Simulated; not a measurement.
Geometry relaxation of Ge

System: Ge (Im-3m, 1 atom in the cell).
Method: DFT, LDA, all-electron LAPW, scalar-relativistic, no spin polarisation.

It belongs to a series of runs on one base structure; here: bcc relaxed under pressure, LAPW. Figures and captions count atoms from 1; the log counts them from 0 in places.

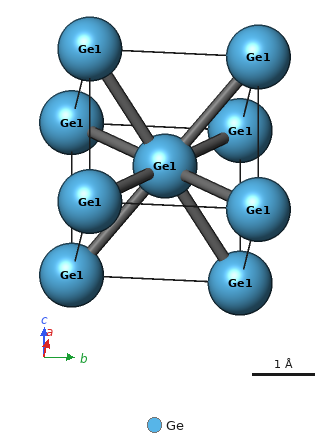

**Figure 1.** The structure as given in the input (ball-and-stick view of the cell 2 times as large as that of the calculation, set on its symmetry axes, seen at an oblique angle; atoms are numbered from 1 in the order of the input). An atom can appear more than once, as a periodic image. Near neighbours in the periodic cell (some may lie outside the picture): Ge has 8 Ge at 2.40 Å.

Input file
```yaml
crystal:
  lattice:
    - [-1.3872249136, 1.3872249136, 1.3872249136]
    - [1.3872249136, -1.3872249136, 1.3872249136]
    - [1.3872249136, 1.3872249136, -1.3872249136]
  atoms:
    - { symbol: Ge, position: [0.0, 0.0, 0.0] }
kpoints:
  mp_grid: { grid: [19, 19, 19] }
scf:
  occupations: { method: fermi_dirac, width: 0.08 }
hamiltonian:
  xc: lda
  pseudopotentials: { kind: all_electron, lapw: { basis_error: 0.0005 } }
output:
  forces: true
  stress: true
  eigenvalues: true
relax:
  f_tol: 0.005
  max_steps: 12
  cell: { p_target: 130.0, stress_tol: 0.065 }
```

Launch command:
```bash
dft run input.yaml --threads 1 --pin off --max-ram 3584MiB --backend cpu --events-out ev --progress --plain --runs-dir out
```

What the program printed
```
The last accepted step is kept in [file] (removed where the run ends without a failure and the disk answers)
LAPW: plane waves up to 10.082 Å⁻¹, error target 5.0e-4 eV per atom; small_component_spin mean_spin; Ge in spheres of 1.165 Å, 22 of its electrons in bands, Dirac shells [] (how accurate: hamiltonian.pseudopotentials.lapw.basis_error, Limitations)
Engine: dft, aarch64-unknown-linux-gnu
Pseudopotentials: kind: all_electron
Pseudopotential: Ge, LAPW, valence charge 22, lapw/all_electron/scalar/gaussian/Ge, Koelling and Harmon's equation, gaussian nucleus
Functional definition: SPW92
  exchange = slater_x
  correlation = pw_c
Crystal: 1 atoms, lattice volume = 10.678 Å³
Basis set: ecut = 387.238091732879 eV, 177 PW (Γ), exchange–correlation at level 2
Bands: 15, of which v1, the nominal top of the filled ones, is band 11 counted from 1 (10 counted from 0)
Symmetry: 48 space group operations
Space group: Im-3m (ITA 229), of the structure as read, at distance tolerance 2.2e-5 Å
k-points: 220 of 6859
Non-local potential: Ge, projectors of the file, none
Initial density: superposition of atomic densities (chi_scale 0.1, normalization cell)
Initial wavefunctions: plane waves of lowest kinetic energy (no species holds an atomic orbital)
Functional: x = slater, c = lda
iter 1 solved again at ethr=3.69e-5 eV; its pass at ethr=1.00e-1 eV (dr2=8.12e-3 eV) is discarded
SCF iter   1: F=—  HF=-57035.093888 eV  |F-HF|=—  |Δ(HF+E_count)|=         —  Δρ=1.54e-2  dr2=8.15e-3  ethr=3.69e-5  ⟨swp⟩=3.4  Hψ=23728  notcnv=0
preconditioner: auto → none  [metal: Δε(μ)=0.026 eV  Ē_g=31.321 eV  σ=0.080 eV  W_gap=0.08  n_scr=0 (ndim 8)  ℏωp=42.5 eV  f_vac=0.000  D(μ)=0.38/eV (n_scr^D=0)]
SCF iter   2: F=—  HF=-57035.053602 eV  |F-HF|=—  |Δ(HF+E_count)|=   4.03e-2  Δρ=6.89e-3  dr2=1.72e-3  ethr=3.69e-5  ⟨swp⟩=2.0  Hψ=9283  notcnv=0
SCF iter   3: F=—  HF=-57035.048683 eV  |F-HF|=—  |Δ(HF+E_count)|=   4.92e-3  Δρ=3.68e-3  dr2=4.91e-4  ethr=7.81e-6  ⟨swp⟩=2.0  Hψ=8907  notcnv=0
iter 4 solved again at ethr=9.69e-8 eV; its pass at ethr=2.23e-6 eV (dr2=2.13e-5 eV) is discarded
SCF iter   4: F=—  HF=-57035.047941 eV  |F-HF|=—  |Δ(HF+E_count)|=   7.42e-4  Δρ=6.96e-4  dr2=2.14e-5  ethr=9.69e-8  ⟨swp⟩=2.0  Hψ=15533  notcnv=0
SCF iter   5: F=-57035.047939 eV  HF=-57035.047939 eV  |F-HF|=5.82e-10  |Δ(HF+E_count)|=   1.58e-6  Δρ=3.31e-5  dr2=5.32e-8  ethr=9.69e-8  ⟨swp⟩=2.0  Hψ=8907  notcnv=0
SCF 1 converged in 5 iterations: F = -57035.047939 eV  dr2 = 5.32e-8
relax step   1: F+E_penalty+E_count = -57035.04793941 eV  Δ(F+E_penalty+E_count) = +0.000e0 eV  max|allowed force component| = 0.000e0 eV/Å  Δτ_max = 0.0000 Å  P = +130.163 GPa  Ω = 10.678 Å³  (5 SCF iters, accepted)
Crystal: 1 atoms, lattice volume = 10.682 Å³
Basis set: ecut = 387.13971299209015 eV, 177 PW (Γ), exchange–correlation at level 2
Initial density: handed on by an earlier stage of this run
Initial wavefunctions: those handed on with the density
iter 1 solved again at ethr=4.38e-10 eV; its pass at ethr=1.00e-1 eV (dr2=9.63e-8 eV) is discarded
SCF iter   1: F=—  HF=-57035.051244 eV  |F-HF|=—  |Δ(HF+E_count)|=         —  Δρ=3.31e-5  dr2=5.76e-8  ethr=4.38e-10  ⟨swp⟩=5.0  Hψ=17809  notcnv=0
preconditioner: auto → none  [metal: Δε(μ)=0.034 eV  Ē_g=31.849 eV  σ=0.080 eV  W_gap=0.11  n_scr=0 (ndim 8)  ℏωp=42.5 eV  f_vac=0.000  D(μ)=0.38/eV (n_scr^D=0)]
SCF iter   2: F=-57035.051244 eV  HF=-57035.051244 eV  |F-HF|=1.28e-9  |Δ(HF+E_count)|=   6.75e-9  Δρ=1.61e-5  dr2=1.31e-8  ethr=2.62e-10  ⟨swp⟩=2.0  Hψ=8907  notcnv=0
SCF 2 converged in 2 iterations: F = -57035.051244 eV  dr2 = 1.31e-8
relax step   2: F+E_penalty+E_count = -57035.05124371 eV  Δ(F+E_penalty+E_count) = -3.304e-3 eV  max|allowed force component| = 0.000e0 eV/Å  Δτ_max = 0.0000 Å  P = +129.953 GPa  Ω = 10.682 Å³  (2 SCF iters, accepted)
iter 1 solved again at ethr=5.97e-11 eV; its pass at ethr=1.00e-1 eV (dr2=1.31e-8 eV) is discarded
SCF iter   1: F=—  HF=-57035.051244 eV  |F-HF|=—  |Δ(HF+E_count)|=         —  Δρ=1.61e-5  dr2=1.31e-8  ethr=5.97e-11  ⟨swp⟩=2.0  Hψ=15653  notcnv=0
preconditioner: auto → none  [metal: Δε(μ)=0.034 eV  Ē_g=31.848 eV  σ=0.080 eV  W_gap=0.11  n_scr=0 (ndim 8)  ℏωp=42.5 eV  f_vac=0.000  D(μ)=0.38/eV (n_scr^D=0)]
SCF iter   2: F=-57035.051244 eV  HF=-57035.051244 eV  |F-HF|=3.64e-11  |Δ(HF+E_count)|=  3.78e-10  Δρ=8.03e-6  dr2=3.27e-9  ethr=5.97e-11  ⟨swp⟩=2.0  Hψ=8907  notcnv=0
SCF 3 converged in 2 iterations: F = -57035.051244 eV  dr2 = 3.27e-9
relax step   3: F+E_penalty+E_count = -57035.05124371 eV  Δ(F+E_penalty+E_count) = -1.965e-9 eV  max|allowed force component| = 0.000e0 eV/Å  Δτ_max = 0.0000 Å  P = +129.953 GPa  Ω = 10.682 Å³  stress off target by 4.70e-2 GPa  SCF on the basis re-selected at this cell (its energy is not comparable with the rows above)  (2 SCF iters)
```

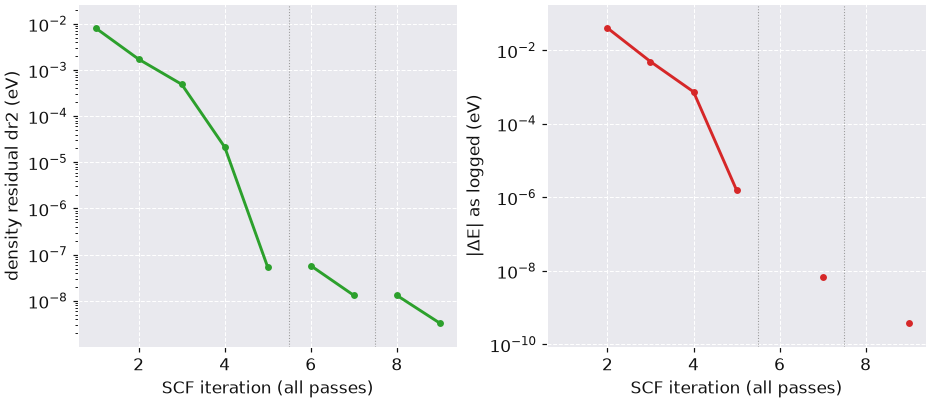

**Figure 2.** Convergence of the self-consistent field: density residual dr2 and size of the energy change against the SCF iteration. The dotted lines part the SCF passes of the relaxation: geometry steps, rejected trials and re-solves on a re-selected basis. The passes take 5, 2 and 2 iterations.

```
basis re-selected at this cell: Δ(F+E_penalty+E_count) = -1.965e-9 eV, ΔP = +0.000 GPa vs the last step (what re-selecting the basis moved, after the strain that the cell walked since its last selection, with what the two solves' SCF thresholds leave and, on support functions, any second-order correction that the steps lacked; it is no measure of the basis error at this ecutwfc). This SCF's stress stands 4.70e-2 GPa from its target on what of the cell is left free (relax.cell.stress_tol is 6.50e-2 GPa) and its largest allowed force component is 0.00e0 eV/Å (relax.f_tol is 5.00e-3 eV/Å): within both
SCF converged after 2 iterations
Free energy (F): -57035.051244 eV
Harris-Foulkes:  -57035.051244 eV  (|F-HF|=3.64e-11)
Internal energy: -57035.043487 eV  (E = F + TS)
E sigma→0 (E₀):  -57035.047365 eV
Entropy (-TS):   -0.007756 eV (-7.756 meV/atom)
Fermi energy:    25.022539 eV
--- Per-component energies (eV) ---
  E_band       = -729.351733
  E_kinetic    = 58235.094390
  E_xc         = -2095.831603
  E_electrostatic = -113174.306275  (all electrons and nuclei)
  E_smearing   = -0.007756  (= −TS)
  E_closure    = 0.000000  (closes the sum)
  E_atoms      = -57031.971756  (free atoms, spherical and without spin; not in F)
  Σ components = -57035.051244   (vs F -57035.051244, Δ=0.00e0)
  Basis errors (estimates in eV, not in F): energy 1.3e-4 per atom: plane waves 1.3e-4 (6.7e-5 summed), levels above the bands 4.3e-97, relativity 5.8e-9, radial functions 1.8e-6, core shells 3.7e-12; eigenvalues (radial functions only) 9.0e-6; not estimated: angular momenta, meshes, grids; target (lapw.basis_error) 5.0e-4; muffin-tin radii Ge 1.165 Å
--- Forces (eV/Å), atoms counted from 1 ---
  atom   1  Ge    -0.00000000    -0.00000000    -0.00000000
  max |Σ_I F_I| component: 8.63e-32 eV/Å
--- Stress (GPa, compression-positive) ---
      129.953001      -0.000000       0.000000
       -0.000000     129.953001      -0.000000
        0.000000      -0.000000     129.953001
  P = ⅓ Tr σ = 129.9530 GPa (1299.530 kbar)
--- Band table (eV; the first three rows and the last of 220) ---
  k-point 0: bands = ["-138.4806", "-86.1257", "-86.1257", "-86.1257", "-0.7402", "-0.7402", "-0.7402", "-0.3460", "-0.3460", "5.5668", "41.8063", "41.8063", "41.8063", "45.1047", "45.1047"]
  k-point 1: bands = ["-138.4805", "-86.1265", "-86.1260", "-86.1257", "-0.7451", "-0.7367", "-0.7236", "-0.3511", "-0.3460", "5.6784", "40.2418", "40.8502", "41.4474", "43.5035", "43.6408"]
  k-point 2: bands = ["-138.4802", "-86.1288", "-86.1269", "-86.1256", "-0.7593", "-0.7284", "-0.6753", "-0.3648", "-0.3460", "6.0149", "37.1418", "39.2393", "40.4669", "42.0253", "42.6827"]
  k-point 219: bands = ["-138.4737", "-86.1495", "-86.1494", "-86.1494", "-0.9566", "-0.9527", "-0.1656", "-0.1656", "-0.1630", "22.9744", "23.7892", "23.7892", "27.8306", "28.8833", "29.4717"]
--- Relaxed structure (2 steps of the walk, 2 accepted, 1 SCFs on fresh bases) ---
  F+E_penalty+E_count = -57035.05124371 eV   max|allowed force component| = 0.000e0 eV/Å   (the final SCF, on the basis selected at the relaxed cell)
  cell:  # Å, volume = 10.6823 Å³
    - [-1.3874011610458978, 1.3874011610458978, 1.3874011610458978]
    - [1.3874011610458978, -1.3874011610458978, 1.3874011610458978]
    - [1.3874011610458978, 1.3874011610458978, -1.3874011610458978]
  atoms:
    - { symbol: Ge, position: [0.0, 0.0, 0.0] }
```

Trajectory as extended XYZ (Å, eV, eV/Å), 3 frames, from step=1 to step=3
```
1
Lattice="-1.3872 1.3872 1.3872 1.3872 -1.3872 1.3872 1.3872 1.3872 -1.3872" Properties=species:S:1:pos:R:3:forces:R:3 step=1 energy=-57035.04794 pressure_GPa=130.16
Ge    0.0000    0.0000    0.0000    0.0000   0.0000   0.0000
1
Lattice="-1.3874 1.3874 1.3874 1.3874 -1.3874 1.3874 1.3874 1.3874 -1.3874" Properties=species:S:1:pos:R:3:forces:R:3 step=2 energy=-57035.05124 pressure_GPa=129.95
Ge    0.0000    0.0000    0.0000    0.0000   0.0000   0.0000
1
Lattice="-1.3874 1.3874 1.3874 1.3874 -1.3874 1.3874 1.3874 1.3874 -1.3874" Properties=species:S:1:pos:R:3:forces:R:3 step=3 energy=-57035.05124 pressure_GPa=129.95
Ge    0.0000    0.0000    0.0000    0.0000   0.0000   0.0000
```

Key numbers

| quantity | value |
| --- | --- |
| outcome | converged |
| space group (tolerance 0.01 Å) | Im-3m (229) |
| electrons in bands (core shells apart) | 22 |
| free energy | −57035.0512 eV |
| Fermi energy | 25.023 eV |
| pressure | 129.95 GPa |
| final volume | 10.68 Å³ |
| largest force (length of the vector) at the end | under 0.001 eV/Å |
| final cell | a = 2.403 Å, b = 2.403 Å, c = 2.403 Å, α = 109.47°, β = 109.47°, γ = 109.47° |
| hardware | 1 thread of Arm Neoverse V1, 24 GiB of memory available, shared host |
| wall time | 32 s |
| peak memory | 0.41 GiB |

Notes

The cell was relaxed to the target pressure of the input; what is minimised is then the enthalpy E + pV.
